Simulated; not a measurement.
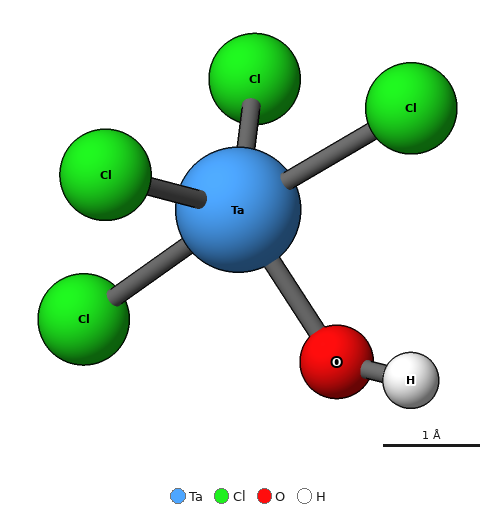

Figure 1. The structure as given in the input (ball-and-stick view, seen at a tilt). Sticks mark near contacts.

**Molecular dynamics, with input and output: TaHCl4O (part 1 of 5)**

The run: molecular dynamics of TaHCl4O. Method and program: RKS PBE/def2-SVP.

It belongs to a series of runs on one base structure; here: dynamics from the last frame of an earlier run.

**Input**
```yaml
crystal:
  periodic: [false, false, false]
  atoms:
    - { symbol: Ta, position_ang: [-0.057891, 0.106711, 0.006803] }
    - { symbol: Cl, position_ang: [2.239884, -0.126894, -0.089445] }
    - { symbol: Cl, position_ang: [-0.059563, -0.037202, 2.350477] }
    - { symbol: Cl, position_ang: [0.160923, -0.102069, -2.410589] }
    - { symbol: Cl, position_ang: [-1.13818, 2.07253, -0.004719] }
    - { symbol: O, position_ang: [-1.111897, -1.469636, -0.001695] }
    - { symbol: H, position_ang: [-1.607236, -1.854488, 0.724633] }
basis:
  gaussian: { orbitals: def2-SVP }
hamiltonian:
  xc: pbe
md:
  timestep: 0.5
  n_steps: 250
  ensemble: nvt_langevin
  temperature: 200.0
  initial_velocities: maxwell_boltzmann
  seed: 89945
  friction: 0.05
```

Run as:
```bash
dft run input.yaml --threads 4 --pin off --max-ram 5120MiB --backend cpu --events-out ev --progress --plain --runs-dir out
```

**Output**
```
Engine: dft, aarch64-unknown-linux-gnu
Functional definition: PBE
  parameter kappa = 0.804
  parameter beta = 0.06672455060314922
  exchange = pbe_x(kappa = kappa, mu = beta*pi^2/3)
  correlation = pbe_c(beta = beta)
1285 factors; their error is unknown
mean field evaluation 1: about -53667.7228 eV, gradient 6.1e1 eV
mean field evaluation 2: about -53474.8765 eV, gradient 2.7e2 eV
mean field evaluation 4: about -53672.1298 eV, gradient 3.2e1 eV
mean field evaluation 8: about -53674.8960 eV, gradient 4.0e-1 eV
mean field evaluation 16: about -53674.8231 eV, gradient 1.4e-3 eV
mean field -53674.82310797 eV, -1972.5133671162 hartree, gradient 1.4e-5 eV, S^2 0.000000; 0 other end points of the search recorded, 0 dependent functions left out
the calculation of the forces begins
reference -53674.82317036 eV, -1972.5133694090 hartree; 45, 45 occupied and 78, 78 virtual orbitals, 1285 factors
md step     0: t =     0.00 fs  T =   171.4 K  F+E_penalty+E_count = -53674.82310797 eV  E_kin = 0.155112 eV  (31 SCF iters)
these checks for a lower state are left out or cut short: starts, cluster_reference, orbital_swaps, neighbouring_geometries, increment
1285 factors; their error is unknown
mean field -53674.81461458 eV, -1972.5130549899 hartree, gradient 1.4e-5 eV, S^2 0.000000; 0 other end points of the search recorded, 0 dependent functions left out
the calculation of the forces begins
reference -53674.81467699 eV, -1972.5130572832 hartree; 45, 45 occupied and 78, 78 virtual orbitals, 1285 factors
md step     1: t =     0.50 fs  T =   131.6 K  F+E_penalty+E_count = -53674.81461458 eV  E_kin = 0.119108 eV  (32 SCF iters)
[... from here on the SCF iterations and repeated set-up lines of each step are left out, up to the last step ...]
md step     2: t =     1.00 fs  T =   143.1 K  F+E_penalty+E_count = -53674.80733505 eV  E_kin = 0.129498 eV  (32 SCF iters)
md step     3: t =     1.50 fs  T =   133.1 K  F+E_penalty+E_count = -53674.80427842 eV  E_kin = 0.120452 eV  (32 SCF iters)
md step     4: t =     2.00 fs  T =   151.8 K  F+E_penalty+E_count = -53674.80849187 eV  E_kin = 0.137394 eV  (32 SCF iters)
md step     5: t =     2.50 fs  T =   145.9 K  F+E_penalty+E_count = -53674.81647502 eV  E_kin = 0.132032 eV  (32 SCF iters)
md step     6: t =     3.00 fs  T =   183.8 K  F+E_penalty+E_count = -53674.82430182 eV  E_kin = 0.166332 eV  (32 SCF iters)
md step     7: t =     3.50 fs  T =   165.2 K  F+E_penalty+E_count = -53674.82911362 eV  E_kin = 0.149479 eV  (32 SCF iters)
md step     8: t =     4.00 fs  T =   164.5 K  F+E_penalty+E_count = -53674.83006503 eV  E_kin = 0.148869 eV  (32 SCF iters)
md step     9: t =     4.50 fs  T =   153.2 K  F+E_penalty+E_count = -53674.82839650 eV  E_kin = 0.138576 eV  (32 SCF iters)
md step    10: t =     5.00 fs  T =   151.8 K  F+E_penalty+E_count = -53674.82671244 eV  E_kin = 0.137311 eV  (32 SCF iters)
md step    11: t =     5.50 fs  T =   153.7 K  F+E_penalty+E_count = -53674.82571084 eV  E_kin = 0.139065 eV  (32 SCF iters)
md step    12: t =     6.00 fs  T =   146.4 K  F+E_penalty+E_count = -53674.82486693 eV  E_kin = 0.132508 eV  (32 SCF iters)
md step    13: t =     6.50 fs  T =   142.7 K  F+E_penalty+E_count = -53674.82467091 eV  E_kin = 0.129139 eV  (32 SCF iters)
md step    14: t =     7.00 fs  T =   143.6 K  F+E_penalty+E_count = -53674.82457228 eV  E_kin = 0.129892 eV  (32 SCF iters)
md step    15: t =     7.50 fs  T =   159.4 K  F+E_penalty+E_count = -53674.82499786 eV  E_kin = 0.144259 eV  (32 SCF iters)
md step    16: t =     8.00 fs  T =   169.9 K  F+E_penalty+E_count = -53674.82710433 eV  E_kin = 0.153748 eV  (32 SCF iters)
md step    17: t =     8.50 fs  T =   173.6 K  F+E_penalty+E_count = -53674.82916146 eV  E_kin = 0.157066 eV  (32 SCF iters)
md step    18: t =     9.00 fs  T =   181.3 K  F+E_penalty+E_count = -53674.83036827 eV  E_kin = 0.164008 eV  (32 SCF iters)
md step    19: t =     9.50 fs  T =   188.6 K  F+E_penalty+E_count = -53674.83136041 eV  E_kin = 0.170670 eV  (32 SCF iters)
md step    20: t =    10.00 fs  T =   196.3 K  F+E_penalty+E_count = -53674.83200147 eV  E_kin = 0.177637 eV  (32 SCF iters)
md step    21: t =    10.50 fs  T =   188.9 K  F+E_penalty+E_count = -53674.83265902 eV  E_kin = 0.170949 eV  (32 SCF iters)
md step    22: t =    11.00 fs  T =   189.5 K  F+E_penalty+E_count = -53674.83332665 eV  E_kin = 0.171462 eV  (32 SCF iters)
md step    23: t =    11.50 fs  T =   191.7 K  F+E_penalty+E_count = -53674.83505505 eV  E_kin = 0.173471 eV  (32 SCF iters)
md step    24: t =    12.00 fs  T =   175.7 K  F+E_penalty+E_count = -53674.83830960 eV  E_kin = 0.158937 eV  (32 SCF iters)
md step    25: t =    12.50 fs  T =   177.7 K  F+E_penalty+E_count = -53674.84054167 eV  E_kin = 0.160764 eV  (32 SCF iters)
md step    26: t =    13.00 fs  T =   218.8 K  F+E_penalty+E_count = -53674.84146916 eV  E_kin = 0.198019 eV  (32 SCF iters)
md step    27: t =    13.50 fs  T =   223.3 K  F+E_penalty+E_count = -53674.84078814 eV  E_kin = 0.202042 eV  (32 SCF iters)
md step    28: t =    14.00 fs  T =   213.9 K  F+E_penalty+E_count = -53674.83939852 eV  E_kin = 0.193498 eV  (32 SCF iters)
md step    29: t =    14.50 fs  T =   252.8 K  F+E_penalty+E_count = -53674.83854099 eV  E_kin = 0.228730 eV  (32 SCF iters)
md step    30: t =    15.00 fs  T =   276.7 K  F+E_penalty+E_count = -53674.83870906 eV  E_kin = 0.250322 eV  (32 SCF iters)
md step    31: t =    15.50 fs  T =   240.6 K  F+E_penalty+E_count = -53674.84197070 eV  E_kin = 0.217694 eV  (32 SCF iters)
md step    32: t =    16.00 fs  T =   240.8 K  F+E_penalty+E_count = -53674.84749036 eV  E_kin = 0.217865 eV  (32 SCF iters)
md step    33: t =    16.50 fs  T =   263.1 K  F+E_penalty+E_count = -53674.85364789 eV  E_kin = 0.238030 eV  (32 SCF iters)
md step    34: t =    17.00 fs  T =   259.3 K  F+E_penalty+E_count = -53674.85953437 eV  E_kin = 0.234604 eV  (32 SCF iters)
md step    35: t =    17.50 fs  T =   288.3 K  F+E_penalty+E_count = -53674.86343659 eV  E_kin = 0.260827 eV  (32 SCF iters)
md step    36: t =    18.00 fs  T =   301.3 K  F+E_penalty+E_count = -53674.86328174 eV  E_kin = 0.272619 eV  (32 SCF iters)
md step    37: t =    18.50 fs  T =   323.7 K  F+E_penalty+E_count = -53674.86146431 eV  E_kin = 0.292856 eV  (32 SCF iters)
md step    38: t =    19.00 fs  T =   305.7 K  F+E_penalty+E_count = -53674.86078903 eV  E_kin = 0.276634 eV  (32 SCF iters)
md step    39: t =    19.50 fs  T =   322.4 K  F+E_penalty+E_count = -53674.86352453 eV  E_kin = 0.291702 eV  (31 SCF iters)
md step    40: t =    20.00 fs  T =   395.8 K  F+E_penalty+E_count = -53674.86800168 eV  E_kin = 0.358101 eV  (32 SCF iters)
md step    41: t =    20.50 fs  T =   429.1 K  F+E_penalty+E_count = -53674.87436688 eV  E_kin = 0.388262 eV  (31 SCF iters)
md step    42: t =    21.00 fs  T =   376.4 K  F+E_penalty+E_count = -53674.88029262 eV  E_kin = 0.340536 eV  (31 SCF iters)
md step    43: t =    21.50 fs  T =   395.1 K  F+E_penalty+E_count = -53674.88350173 eV  E_kin = 0.357493 eV  (31 SCF iters)
md step    44: t =    22.00 fs  T =   362.5 K  F+E_penalty+E_count = -53674.88431303 eV  E_kin = 0.327985 eV  (31 SCF iters)
md step    45: t =    22.50 fs  T =   372.9 K  F+E_penalty+E_count = -53674.88290113 eV  E_kin = 0.337438 eV  (31 SCF iters)
md step    46: t =    23.00 fs  T =   354.0 K  F+E_penalty+E_count = -53674.88045543 eV  E_kin = 0.320280 eV  (31 SCF iters)
md step    47: t =    23.50 fs  T =   365.1 K  F+E_penalty+E_count = -53674.88056741 eV  E_kin = 0.330363 eV  (32 SCF iters)
md step    48: t =    24.00 fs  T =   384.7 K  F+E_penalty+E_count = -53674.88485493 eV  E_kin = 0.348119 eV  (32 SCF iters)
md step    49: t =    24.50 fs  T =   351.2 K  F+E_penalty+E_count = -53674.89226030 eV  E_kin = 0.317765 eV  (31 SCF iters)
md step    50: t =    25.00 fs  T =   333.3 K  F+E_penalty+E_count = -53674.89978249 eV  E_kin = 0.301533 eV  (31 SCF iters)
md step    51: t =    25.50 fs  T =   338.4 K  F+E_penalty+E_count = -53674.90535521 eV  E_kin = 0.306203 eV  (31 SCF iters)
md step    52: t =    26.00 fs  T =   330.6 K  F+E_penalty+E_count = -53674.90851789 eV  E_kin = 0.299122 eV  (31 SCF iters)
md step    53: t =    26.50 fs  T =   297.3 K  F+E_penalty+E_count = -53674.90943713 eV  E_kin = 0.269005 eV  (31 SCF iters)
md step    54: t =    27.00 fs  T =   272.6 K  F+E_penalty+E_count = -53674.90907750 eV  E_kin = 0.246649 eV  (31 SCF iters)
md step    55: t =    27.50 fs  T =   250.7 K  F+E_penalty+E_count = -53674.90885004 eV  E_kin = 0.226860 eV  (32 SCF iters)
md step    56: t =    28.00 fs  T =   239.0 K  F+E_penalty+E_count = -53674.90898399 eV  E_kin = 0.216291 eV  (32 SCF iters)
md step    57: t =    28.50 fs  T =   211.1 K  F+E_penalty+E_count = -53674.90824861 eV  E_kin = 0.191029 eV  (32 SCF iters)
md step    58: t =    29.00 fs  T =   198.0 K  F+E_penalty+E_count = -53674.90626505 eV  E_kin = 0.179148 eV  (32 SCF iters)
md step    59: t =    29.50 fs  T =   175.8 K  F+E_penalty+E_count = -53674.90286392 eV  E_kin = 0.159078 eV  (32 SCF iters)
md step    60: t =    30.00 fs  T =   190.4 K  F+E_penalty+E_count = -53674.89859065 eV  E_kin = 0.172289 eV  (32 SCF iters)
md step    61: t =    30.50 fs  T =   170.3 K  F+E_penalty+E_count = -53674.89412165 eV  E_kin = 0.154048 eV  (32 SCF iters)
md step    62: t =    31.00 fs  T =   174.2 K  F+E_penalty+E_count = -53674.88970272 eV  E_kin = 0.157587 eV  (32 SCF iters)
md step    63: t =    31.50 fs  T =   124.9 K  F+E_penalty+E_count = -53674.88566820 eV  E_kin = 0.112985 eV  (32 SCF iters)
md step    64: t =    32.00 fs  T =   120.7 K  F+E_penalty+E_count = -53674.88196496 eV  E_kin = 0.109197 eV  (32 SCF iters)
md step    65: t =    32.50 fs  T =   123.9 K  F+E_penalty+E_count = -53674.87799696 eV  E_kin = 0.112084 eV  (33 SCF iters)
md step    66: t =    33.00 fs  T =   126.1 K  F+E_penalty+E_count = -53674.87437914 eV  E_kin = 0.114127 eV  (33 SCF iters)
md step    67: t =    33.50 fs  T =   120.4 K  F+E_penalty+E_count = -53674.87235755 eV  E_kin = 0.108932 eV  (32 SCF iters)
md step    68: t =    34.00 fs  T =   120.8 K  F+E_penalty+E_count = -53674.87127457 eV  E_kin = 0.109329 eV  (32 SCF iters)
md step    69: t =    34.50 fs  T =   117.0 K  F+E_penalty+E_count = -53674.87088755 eV  E_kin = 0.105887 eV  (32 SCF iters)
md step    70: t =    35.00 fs  T =   121.6 K  F+E_penalty+E_count = -53674.87116285 eV  E_kin = 0.109987 eV  (32 SCF iters)
md step    71: t =    35.50 fs  T =   149.2 K  F+E_penalty+E_count = -53674.87181107 eV  E_kin = 0.135014 eV  (32 SCF iters)
md step    72: t =    36.00 fs  T =   176.3 K  F+E_penalty+E_count = -53674.87203428 eV  E_kin = 0.159491 eV  (32 SCF iters)
md step    73: t =    36.50 fs  T =   169.7 K  F+E_penalty+E_count = -53674.87196565 eV  E_kin = 0.153509 eV  (32 SCF iters)
md step    74: t =    37.00 fs  T =   147.9 K  F+E_penalty+E_count = -53674.87193726 eV  E_kin = 0.133830 eV  (32 SCF iters)
md step    75: t =    37.50 fs  T =   154.7 K  F+E_penalty+E_count = -53674.87165848 eV  E_kin = 0.139974 eV  (32 SCF iters)
md step    76: t =    38.00 fs  T =   148.4 K  F+E_penalty+E_count = -53674.87033351 eV  E_kin = 0.134274 eV  (31 SCF iters)
md step    77: t =    38.50 fs  T =   162.9 K  F+E_penalty+E_count = -53674.86990184 eV  E_kin = 0.147352 eV  (31 SCF iters)
md step    78: t =    39.00 fs  T =   192.3 K  F+E_penalty+E_count = -53674.87280311 eV  E_kin = 0.173953 eV  (31 SCF iters)
md step    79: t =    39.50 fs  T =   208.7 K  F+E_penalty+E_count = -53674.87750141 eV  E_kin = 0.188832 eV  (31 SCF iters)
md step    80: t =    40.00 fs  T =   213.0 K  F+E_penalty+E_count = -53674.88235723 eV  E_kin = 0.192756 eV  (31 SCF iters)
md step    81: t =    40.50 fs  T =   248.1 K  F+E_penalty+E_count = -53674.88633576 eV  E_kin = 0.224459 eV  (31 SCF iters)
md step    82: t =    41.00 fs  T =   244.2 K  F+E_penalty+E_count = -53674.88868311 eV  E_kin = 0.220960 eV  (32 SCF iters)
md step    83: t =    41.50 fs  T =   233.4 K  F+E_penalty+E_count = -53674.89028405 eV  E_kin = 0.211211 eV  (31 SCF iters)
md step    84: t =    42.00 fs  T =   233.4 K  F+E_penalty+E_count = -53674.89153945 eV  E_kin = 0.211169 eV  (31 SCF iters)
md step    85: t =    42.50 fs  T =   218.9 K  F+E_penalty+E_count = -53674.89303070 eV  E_kin = 0.198059 eV  (31 SCF iters)
md step    86: t =    43.00 fs  T =   216.8 K  F+E_penalty+E_count = -53674.89528083 eV  E_kin = 0.196120 eV  (33 SCF iters)
md step    87: t =    43.50 fs  T =   223.5 K  F+E_penalty+E_count = -53674.89746194 eV  E_kin = 0.202249 eV  (32 SCF iters)
md step    88: t =    44.00 fs  T =   223.6 K  F+E_penalty+E_count = -53674.89898016 eV  E_kin = 0.202357 eV  (31 SCF iters)
md step    89: t =    44.50 fs  T =   252.3 K  F+E_penalty+E_count = -53674.90104140 eV  E_kin = 0.228331 eV  (32 SCF iters)
md step    90: t =    45.00 fs  T =   287.1 K  F+E_penalty+E_count = -53674.90496182 eV  E_kin = 0.259800 eV  (32 SCF iters)
md step    91: t =    45.50 fs  T =   298.7 K  F+E_penalty+E_count = -53674.90891264 eV  E_kin = 0.270273 eV  (33 SCF iters)
md step    92: t =    46.00 fs  T =   308.1 K  F+E_penalty+E_count = -53674.91210660 eV  E_kin = 0.278796 eV  (31 SCF iters)
md step    93: t =    46.50 fs  T =   317.5 K  F+E_penalty+E_count = -53674.91473822 eV  E_kin = 0.287284 eV  (31 SCF iters)
md step    94: t =    47.00 fs  T =   323.5 K  F+E_penalty+E_count = -53674.91552698 eV  E_kin = 0.292700 eV  (31 SCF iters)
md step    95: t =    47.50 fs  T =   336.2 K  F+E_penalty+E_count = -53674.91331999 eV  E_kin = 0.304216 eV  (31 SCF iters)
md step    96: t =    48.00 fs  T =   363.2 K  F+E_penalty+E_count = -53674.90965062 eV  E_kin = 0.328673 eV  (32 SCF iters)
md step    97: t =    48.50 fs  T =   365.9 K  F+E_penalty+E_count = -53674.90689162 eV  E_kin = 0.331112 eV  (32 SCF iters)
md step    98: t =    49.00 fs  T =   334.7 K  F+E_penalty+E_count = -53674.90606260 eV  E_kin = 0.302806 eV  (32 SCF iters)
md step    99: t =    49.50 fs  T =   300.4 K  F+E_penalty+E_count = -53674.90828758 eV  E_kin = 0.271832 eV  (31 SCF iters)
md step   100: t =    50.00 fs  T =   277.1 K  F+E_penalty+E_count = -53674.91218529 eV  E_kin = 0.250770 eV  (32 SCF iters)
md step   101: t =    50.50 fs  T =   300.3 K  F+E_penalty+E_count = -53674.91502195 eV  E_kin = 0.271689 eV  (32 SCF iters)
md step   102: t =    51.00 fs  T =   306.0 K  F+E_penalty+E_count = -53674.91774306 eV  E_kin = 0.276861 eV  (32 SCF iters)
md step   103: t =    51.50 fs  T =   298.7 K  F+E_penalty+E_count = -53674.91908987 eV  E_kin = 0.270304 eV  (32 SCF iters)
md step   104: t =    52.00 fs  T =   302.6 K  F+E_penalty+E_count = -53674.91819042 eV  E_kin = 0.273765 eV  (32 SCF iters)
md step   105: t =    52.50 fs  T =   338.9 K  F+E_penalty+E_count = -53674.91567656 eV  E_kin = 0.306627 eV  (32 SCF iters)
md step   106: t =    53.00 fs  T =   303.4 K  F+E_penalty+E_count = -53674.91251011 eV  E_kin = 0.274533 eV  (32 SCF iters)
md step   107: t =    53.50 fs  T =   227.6 K  F+E_penalty+E_count = -53674.91001465 eV  E_kin = 0.205961 eV  (32 SCF iters)
md step   108: t =    54.00 fs  T =   251.2 K  F+E_penalty+E_count = -53674.90785052 eV  E_kin = 0.227307 eV  (32 SCF iters)
md step   109: t =    54.50 fs  T =   241.4 K  F+E_penalty+E_count = -53674.90549491 eV  E_kin = 0.218415 eV  (32 SCF iters)
md step   110: t =    55.00 fs  T =   195.0 K  F+E_penalty+E_count = -53674.90371656 eV  E_kin = 0.176419 eV  (32 SCF iters)
md step   111: t =    55.50 fs  T =   204.7 K  F+E_penalty+E_count = -53674.90266959 eV  E_kin = 0.185243 eV  (32 SCF iters)
md step   112: t =    56.00 fs  T =   215.5 K  F+E_penalty+E_count = -53674.90225046 eV  E_kin = 0.194954 eV  (32 SCF iters)
md step   113: t =    56.50 fs  T =   207.8 K  F+E_penalty+E_count = -53674.90197627 eV  E_kin = 0.188021 eV  (32 SCF iters)
md step   114: t =    57.00 fs  T =   207.8 K  F+E_penalty+E_count = -53674.90100846 eV  E_kin = 0.188012 eV  (32 SCF iters)
md step   115: t =    57.50 fs  T =   186.4 K  F+E_penalty+E_count = -53674.89845186 eV  E_kin = 0.168627 eV  (32 SCF iters)
md step   116: t =    58.00 fs  T =   217.8 K  F+E_penalty+E_count = -53674.89483540 eV  E_kin = 0.197087 eV  (32 SCF iters)
md step   117: t =    58.50 fs  T =   216.1 K  F+E_penalty+E_count = -53674.89068542 eV  E_kin = 0.195521 eV  (32 SCF iters)
md step   118: t =    59.00 fs  T =   206.2 K  F+E_penalty+E_count = -53674.88650967 eV  E_kin = 0.186610 eV  (32 SCF iters)
md step   119: t =    59.50 fs  T =   221.1 K  F+E_penalty+E_count = -53674.88609668 eV  E_kin = 0.200030 eV  (31 SCF iters)
md step   120: t =    60.00 fs  T =   227.1 K  F+E_penalty+E_count = -53674.89272494 eV  E_kin = 0.205456 eV  (32 SCF iters)
md step   121: t =    60.50 fs  T =   244.9 K  F+E_penalty+E_count = -53674.90163527 eV  E_kin = 0.221588 eV  (32 SCF iters)
md step   122: t =    61.00 fs  T =   251.3 K  F+E_penalty+E_count = -53674.90784762 eV  E_kin = 0.227426 eV  (32 SCF iters)
md step   123: t =    61.50 fs  T =   271.3 K  F+E_penalty+E_count = -53674.91201495 eV  E_kin = 0.245472 eV  (32 SCF iters)
md step   124: t =    62.00 fs  T =   264.5 K  F+E_penalty+E_count = -53674.91501678 eV  E_kin = 0.239336 eV  (32 SCF iters)
md step   125: t =    62.50 fs  T =   324.7 K  F+E_penalty+E_count = -53674.91688150 eV  E_kin = 0.293764 eV  (32 SCF iters)
md step   126: t =    63.00 fs  T =   276.0 K  F+E_penalty+E_count = -53674.91970901 eV  E_kin = 0.249753 eV  (32 SCF iters)
md step   127: t =    63.50 fs  T =   251.5 K  F+E_penalty+E_count = -53674.92339623 eV  E_kin = 0.227569 eV  (32 SCF iters)
md step   128: t =    64.00 fs  T =   259.8 K  F+E_penalty+E_count = -53674.92688844 eV  E_kin = 0.235117 eV  (32 SCF iters)
md step   129: t =    64.50 fs  T =   269.8 K  F+E_penalty+E_count = -53674.92979458 eV  E_kin = 0.244145 eV  (32 SCF iters)
md step   130: t =    65.00 fs  T =   272.2 K  F+E_penalty+E_count = -53674.93088769 eV  E_kin = 0.246291 eV  (32 SCF iters)
md step   131: t =    65.50 fs  T =   256.0 K  F+E_penalty+E_count = -53674.93058271 eV  E_kin = 0.231655 eV  (32 SCF iters)
md step   132: t =    66.00 fs  T =   250.4 K  F+E_penalty+E_count = -53674.93090716 eV  E_kin = 0.226586 eV  (32 SCF iters)
md step   133: t =    66.50 fs  T =   238.7 K  F+E_penalty+E_count = -53674.93232615 eV  E_kin = 0.216011 eV  (32 SCF iters)
md step   134: t =    67.00 fs  T =   250.4 K  F+E_penalty+E_count = -53674.93546732 eV  E_kin = 0.226604 eV  (32 SCF iters)
md step   135: t =    67.50 fs  T =   234.7 K  F+E_penalty+E_count = -53674.93997350 eV  E_kin = 0.212383 eV  (32 SCF iters)
md step   136: t =    68.00 fs  T =   239.5 K  F+E_penalty+E_count = -53674.94396485 eV  E_kin = 0.216723 eV  (32 SCF iters)
md step   137: t =    68.50 fs  T =   273.8 K  F+E_penalty+E_count = -53674.94679448 eV  E_kin = 0.247719 eV  (32 SCF iters)
md step   138: t =    69.00 fs  T =   300.3 K  F+E_penalty+E_count = -53674.94933116 eV  E_kin = 0.271761 eV  (31 SCF iters)
md step   139: t =    69.50 fs  T =   268.5 K  F+E_penalty+E_count = -53674.95184120 eV  E_kin = 0.242950 eV  (31 SCF iters)
md step   140: t =    70.00 fs  T =   246.3 K  F+E_penalty+E_count = -53674.95439357 eV  E_kin = 0.222861 eV  (32 SCF iters)
md step   141: t =    70.50 fs  T =   271.7 K  F+E_penalty+E_count = -53674.95692528 eV  E_kin = 0.245818 eV  (32 SCF iters)
```

Time and hardware: the PBE/def2-SVP dynamics run behind this (7 atoms in its input) took 9 min on 4 threads of Arm Neoverse V1, with a peak memory of 0.21 GiB. The host was shared with other jobs. The program was a development build.
